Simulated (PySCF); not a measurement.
# NMR shielding calculation of Si$_{34}$H$_{50}$

The run: NMR shielding calculation of Si$_{34}$H$_{50}$. Method and program: GIAO KT3/pcSseg-1 NMR shielding, non-relativistic, gas phase (PySCF 2.14.0).

The geometry comes from this level: GFN2-xTB. Figures and captions count atoms from 1; the log counts them from 0 in places.

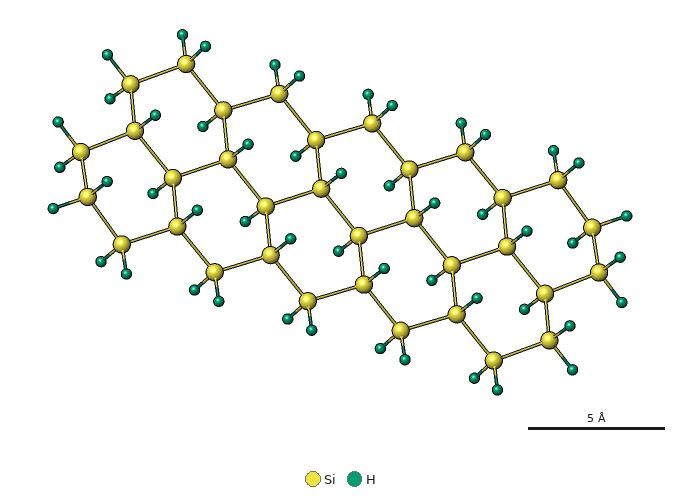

*The structure (ball-and-stick view, seen at a tilt).*

Input file
```
{"job": {"kind": "nmr", "xc": "KT3", "basis": "pcSseg-1", "pop": false}, "charge": 0, "multiplicity": 1}
Si    -4.995404     2.870339    -0.247363
Si    -6.985998     3.944859     0.353246
Si    -8.895762     2.825835    -0.362149
Si    -8.962615     0.575096     0.258452
Si    -6.968637    -0.559312    -0.285662
Si    -4.989132     0.574548     0.291051
Si     8.962794    -0.574130    -0.257618
Si     6.968254     0.558812     0.286588
Si     4.988703    -0.574342    -0.289996
Si     4.995814    -2.870412     0.246962
Si     6.986146    -3.944352    -0.355751
Si     8.896615    -2.826021     0.360990
Si     2.996893     2.839072    -0.277569
Si     1.003566     3.898629     0.325691
Si    -0.999139     2.855741    -0.276571
Si    -0.995375     0.565616     0.279223
Si     0.996026    -0.565665    -0.277449
Si     2.996998     0.547353     0.274510
Si   -10.871232    -0.635164    -0.340587
Si   -10.891929    -2.845985     0.381404
Si    -8.967605    -3.941370    -0.331252
Si    -6.985232    -2.849375     0.264043
Si     6.986087     2.850100    -0.262374
Si     4.987483     3.894426     0.337378
Si    -2.989734     3.912634     0.342373
Si    -2.996232    -0.547415    -0.272805
Si    -2.996362    -2.839260     0.279627
Si    -1.002530    -3.898670    -0.323441
Si     0.999791    -2.856816     0.278104
Si     2.989884    -3.912969    -0.342585
Si    -4.987328    -3.894708    -0.335382
Si    10.891521     2.847337    -0.379761
Si     8.967257     3.941792     0.332838
Si    10.871438     0.635820     0.342289
H     -5.002435     2.850081    -1.736314
H     -7.014938     4.025717     1.824513
H     -6.972691     5.360810    -0.054288
H     -8.923939     2.860771    -1.834731
H    -10.139840     3.520629     0.010458
H     -8.949543     0.573773     1.746534
H     -6.951494    -0.543931    -1.775732
H     -4.997646     0.546312     1.781602
H      8.950229    -0.572051    -1.745749
H      6.951913     0.543623     1.776697
H      4.997901    -0.545777    -1.780484
H      5.003794    -2.851391     1.735875
H      7.015671    -4.023614    -1.827147
H      6.973449    -5.360689     0.050763
H      8.924849    -2.861200     1.833821
H     10.140852    -3.520579    -0.012710
H      3.003946     2.814818    -1.765457
H      1.003946     3.997702     1.797611
H      1.013375     5.310419    -0.099538
H     -1.005103     2.834160    -1.764617
H     -0.994802     0.547939     1.771308
H      0.995004    -0.548741    -1.769569
H      3.006726     0.521860     1.766148
H    -10.921542    -0.640188    -1.814036
H    -12.098577     0.085731     0.033396
H    -10.915961    -2.860170     1.853882
H    -12.130579    -3.558897     0.026748
H     -8.996593    -4.020773    -1.803118
H     -8.939399    -5.355411     0.077831
H     -6.993977    -2.824252     1.751715
H      6.994070     2.824874    -1.749998
H      4.989162     3.987930     1.809140
H      4.991259     5.306580    -0.085205
H     -2.977904     4.015283     1.813788
H     -2.989821     5.322846    -0.087999
H     -3.006250    -0.522676    -1.764516
H     -3.003888    -2.814574     1.767795
H     -1.003903    -3.997839    -1.795223
H     -1.013992    -5.310247     0.101834
H      1.007264    -2.835197     1.765958
H      2.977786    -4.015268    -1.814054
H      2.991329    -5.323614     0.086549
H     -4.989135    -3.988118    -1.807089
H     -4.989835    -5.306562     0.087949
H     10.915561     2.861295    -1.852395
H     12.130438     3.559889    -0.024920
H      8.996564     4.020394     1.804342
H      8.938426     5.355547    -0.075663
H     10.920936     0.641093     1.815888
H     12.098771    -0.085433    -0.031906
```

The first line tells a small driver script what to run in PySCF; the rest is the geometry in Å.

Launch command:
```bash
OMP_NUM_THREADS=8 python <driver script> task.json out
```

The program's output
```
start: PBE on a coarse grid of 81898 points
cycle   1  E = -9867.4606437445  dE =  1.193e+00  |g| = 5.017e-01  |ddm| = 9.140e+00
cycle   2  E = -9867.5086983367  dE = -4.805e-02  |g| = 2.976e-01  |ddm| = 1.028e+00
cycle   3  E = -9867.5273315480  dE = -1.863e-02  |g| = 1.276e-01  |ddm| = 6.532e-01
cycle   4  E = -9867.5341779908  dE = -6.846e-03  |g| = 3.169e-02  |ddm| = 3.629e-01
cycle   5  E = -9867.5345456215  dE = -3.676e-04  |g| = 1.377e-02  |ddm| = 9.677e-02
cycle   6  E = -9867.5346190971  dE = -7.348e-05  |g| = 3.888e-03  |ddm| = 3.137e-02
final grid: 612462 points
cycle   7  E = -9951.8086110963  dE = -1.841e-01  |g| = 6.999e-01  |ddm| = 1.775e+00
cycle   8  E = -9951.8275662576  dE = -1.896e-02  |g| = 3.292e-01  |ddm| = 8.139e-01
cycle   9  E = -9951.8345761772  dE = -7.010e-03  |g| = 3.905e-02  |ddm| = 3.408e-01
cycle  10  E = -9951.8351785844  dE = -6.024e-04  |g| = 9.744e-03  |ddm| = 9.061e-02
cycle  11  E = -9951.8352224524  dE = -4.387e-05  |g| = 2.335e-03  |ddm| = 2.607e-02
cycle  12  E = -9951.8352189082  dE =  3.544e-06  |g| = 8.907e-04  |ddm| = 6.495e-03
cycle  13  E = -9951.8352249702  dE = -6.062e-06  |g| = 4.037e-04  |ddm| = 2.778e-03
cycle  14  E = -9951.8352239688  dE =  1.001e-06  |g| = 9.445e-05  |ddm| = 1.082e-03
converged SCF energy = -9951.8352239688

GIAO shielding tensors (ppm)
atom      isotropic    diamagn.    paramagn.     s11        s22        s33       span
  0 Si     470.141     888.585    -418.445    435.276    485.086    490.060     54.785
  1 Si     466.339     884.201    -417.862    443.902    464.817    490.298     46.395
  2 Si     467.296     882.291    -414.995    444.807    467.197    489.883     45.076
  3 Si     471.560     886.094    -414.534    437.578    485.597    491.505     53.927
  4 Si     463.043     888.061    -425.018    418.781    483.248    487.098     68.317
  5 Si     458.959     889.069    -430.109    413.137    481.087    482.653     69.515
  6 Si     471.502     886.091    -414.589    437.408    485.592    491.506     54.099
  7 Si     463.029     888.029    -425.000    418.719    483.244    487.124     68.404
  8 Si     459.090     889.049    -429.959    413.293    481.140    482.838     69.544
  9 Si     470.121     888.574    -418.452    435.312    485.061    489.990     54.678
 10 Si     466.245     884.185    -417.940    443.841    464.686    490.208     46.367
 11 Si     467.153     882.290    -415.138    444.658    467.119    489.682     45.024
 12 Si     468.224     889.438    -421.214    432.818    483.196    488.657     55.838
 13 Si     463.171     887.363    -424.192    431.587    468.246    489.679     58.092
 14 Si     468.084     889.895    -421.811    432.404    482.402    489.445     57.041
 15 Si     459.483     890.364    -430.881    413.006    481.128    484.314     71.308
 16 Si     459.464     890.361    -430.897    413.078    481.142    484.171     71.093
 17 Si     459.406     889.910    -430.504    413.603    480.542    484.073     70.470
 18 Si     468.954     880.278    -411.324    444.644    470.418    491.800     47.156
 19 Si     472.343     880.900    -408.556    449.426    477.218    490.385     40.959
 20 Si     467.908     882.865    -414.957    444.608    467.319    491.797     47.189
 21 Si     470.628     887.747    -417.119    436.435    485.577    489.872     53.437
 22 Si     470.638     887.767    -417.129    436.473    485.532    489.910     53.436
 23 Si     463.246     886.151    -422.905    432.401    467.736    489.601     57.200
 24 Si     462.812     886.826    -424.014    430.937    468.094    489.406     58.468
 25 Si     459.294     889.912    -430.618    413.396    480.493    483.993     70.597
 26 Si     468.135     889.445    -421.310    432.733    483.087    488.586     55.853
 27 Si     463.258     887.362    -424.104    431.639    468.396    489.740     58.101
 28 Si     468.123     889.892    -421.770    432.495    482.444    489.429     56.934
 29 Si     462.822     886.819    -423.997    430.994    467.966    489.505     58.511
 30 Si     463.207     886.166    -422.959    432.356    467.756    489.510     57.154
 31 Si     472.331     880.898    -408.567    449.474    477.195    490.323     40.848
 32 Si     468.075     882.881    -414.806    444.768    467.571    491.887     47.119
 33 Si     468.841     880.295    -411.454    444.546    470.344    491.634     47.088
 34 H       27.963      36.104      -8.141     25.402     27.714     30.774      5.371
 35 H       28.142      31.201      -3.059     25.106     26.731     32.590      7.485
 36 H       28.054      29.509      -1.454     22.866     26.446     34.851     11.985
 37 H       28.134      30.432      -2.299     25.553     26.309     32.539      6.986
 38 H       28.051      27.809       0.242     22.887     26.037     35.227     12.340
 39 H       28.083      32.616      -4.533     25.725     27.104     31.419      5.694
 40 H       27.908      36.391      -8.483     26.154     27.604     29.965      3.810
 41 H       27.784      37.727      -9.944     26.062     27.789     29.500      3.438
 42 H       28.081      32.617      -4.535     25.725     27.104     31.415      5.689
 43 H       27.907      36.372      -8.465     26.152     27.605     29.965      3.813
 44 H       27.785      37.714      -9.929     26.064     27.789     29.503      3.439
 45 H       27.964      36.095      -8.131     25.402     27.714     30.777      5.375
 46 H       28.140      31.194      -3.054     25.105     26.727     32.588      7.484
 47 H       28.052      29.499      -1.447     22.863     26.445     34.846     11.983
 48 H       28.129      30.432      -2.303     25.551     26.305     32.531      6.980
 49 H       28.045      27.813       0.232     22.885     26.032     35.218     12.333
 50 H       27.912      37.007      -9.095     25.201     27.985     30.551      5.350
 51 H       28.127      35.481      -7.354     24.333     28.187     31.861      7.527
 52 H       28.126      33.987      -5.861     22.219     27.773     34.385     12.166
 53 H       27.897      37.407      -9.510     25.178     28.004     30.509      5.330
 54 H       27.731      39.162     -11.430     25.871     28.175     29.148      3.278
 55 H       27.732      39.161     -11.429     25.872     28.175     29.149      3.277
 56 H       27.733      38.725     -10.992     25.891     28.120     29.187      3.297
 57 H       28.198      27.463       0.735     25.271     26.541     32.781      7.510
 58 H       28.100      25.004       3.096     22.964     26.206     35.130     12.167
 59 H       28.171      28.390      -0.219     25.144     26.369     33.000      7.856
 60 H       28.006      24.604       3.402     23.487     24.947     35.586     12.099
 61 H       28.194      29.489      -1.294     24.983     26.837     32.763      7.781
 62 H       28.091      28.005       0.086     22.946     26.575     34.751     11.805
 63 H       28.027      35.150      -7.123     25.297     27.708     31.077      5.779
 64 H       28.028      35.166      -7.137     25.298     27.710     31.077      5.779
 65 H       28.123      34.280      -6.157     24.406     28.013     31.949      7.543
 66 H       28.117      32.946      -4.828     22.276     27.654     34.421     12.145
 67 H       28.120      34.872      -6.751     24.373     28.024     31.965      7.592
 68 H       28.115      33.421      -5.307     22.261     27.639     34.443     12.183
 69 H       27.731      38.730     -10.999     25.891     28.120     29.182      3.291
 70 H       27.908      37.010      -9.101     25.199     27.981     30.545      5.347
 71 H       28.129      35.482      -7.353     24.334     28.192     31.862      7.528
 72 H       28.128      33.987      -5.859     22.218     27.776     34.390     12.172
 73 H       27.899      37.404      -9.505     25.180     28.003     30.515      5.335
 74 H       28.120      34.868      -6.748     24.374     28.022     31.964      7.590
 75 H       28.114      33.414      -5.300     22.261     27.637     34.443     12.181
 76 H       28.123      34.292      -6.169     24.407     28.013     31.949      7.542
 77 H       28.118      32.954      -4.836     22.278     27.654     34.422     12.144
 78 H       28.169      28.386      -0.217     25.142     26.367     32.997      7.856
 79 H       28.005      24.604       3.401     23.486     24.945     35.584     12.098
 80 H       28.200      29.499      -1.299     24.988     26.843     32.771      7.784
 81 H       28.097      28.013       0.083     22.947     26.582     34.761     11.814
 82 H       28.195      27.474       0.720     25.271     26.538     32.775      7.504
 83 H       28.096      25.016       3.080     22.961     26.203     35.123     12.162
```

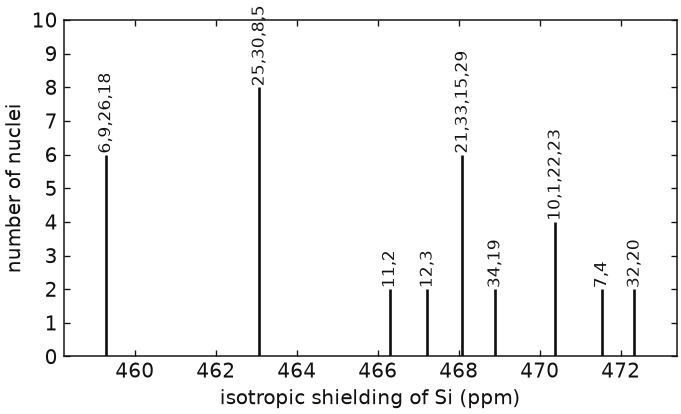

*Isotropic shieldings of the silicon nuclei in this fixed geometry, labelled by atom number; shielding grows to the right, so chemical shift grows to the left.*

The least shielded is Si6 (459.0 ppm), the most shielded Si20 (472.3 ppm).

Summary

| quantity | value |
| --- | --- |
| outcome | converged |
| total energy | −9951.835224 hartree |
| HOMO | −6.26 eV |
| LUMO | −2.84 eV |
| dipole moment | 0.01 D |
| isotropic shielding, Si | 459.0 to 472.3 ppm |
| isotropic shielding, H | 27.7 to 28.2 ppm |
| hardware | 8 CPU threads, shared host |
| wall time | 73 s (CPU time 5.8 min) |
| peak memory | 3.6 GiB |

Hardware used: 8 threads of Arm Neoverse N1. The machine was shared with other jobs.
